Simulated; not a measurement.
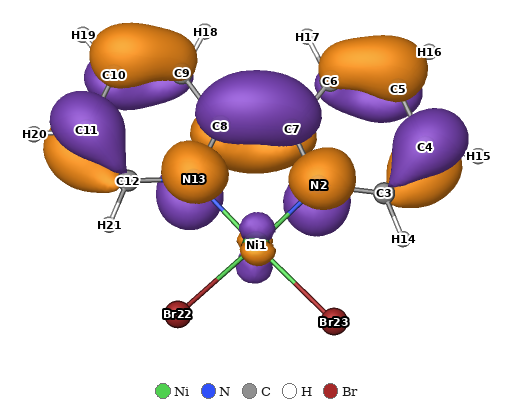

C$_{10}$H$_{8}$Br$_{2}$N$_{2}$Ni (Ni(bpy)Br2). The LUMO at ±0.1 Å⁻³ᐟ² (orange and purple are the two phases), seen at a tilt.

Geometry: r2SCAN-D4/def2-SVP.

Theory: RKS PBE0-D4/def2-TZVP.

```xyz
23

Ni   -1.5791   -1.5924    0.0029
N     0.3359   -1.4728    0.0033
C     1.2161   -2.4941    0.0042
C     2.5937   -2.2986    0.0018
C     3.1029   -0.9976   -0.0018
C     2.2020    0.0631   -0.0029
C     0.8275   -0.2007   -0.0005
C    -0.2077    0.8258   -0.0016
C     0.0446    2.2024   -0.0034
C    -1.0235    3.0944   -0.0029
C    -2.3202    2.5743   -0.0007
C    -2.5042    1.1952    0.0006
N    -1.4756    0.3235   -0.0002
H     0.7646   -3.4916    0.0074
H     3.2527   -3.1698    0.0027
H     4.1800   -0.8119   -0.0038
H     2.5591    1.0941   -0.0059
H     1.0726    2.5681   -0.0049
H    -0.8469    4.1730   -0.0041
H    -3.1969    3.2261    0.0000
H    -3.4978    0.7353    0.0017
Br   -3.8830   -1.6493   -0.0094
Br   -1.6167   -3.8966    0.0175
```

### What is the character of this orbital?

Its weight (Hirshfeld) is mainly on C7 (about 10 %), C8 (about 10 %), N2 (about 10 %), N13 (about 10 %), C11 (about 10 %) and C4 (about 10 %); it changes sign across the molecular plane (π type); π-bonding across C7–C8; π-antibonding (a node) across N2–C7 and C8–N13. Its energy is −3.04 eV.

The PBE0-D4/def2-TZVP single point behind this (23 atoms in its input) took 20 s of wall time on 8 threads of Intel Xeon 6975P-C. Launch command: `dft run in.yaml --threads 8 --pin off --events-out ev --progress --plain --max-ram 19148MiB`. The host was shared, and the program was a development build.
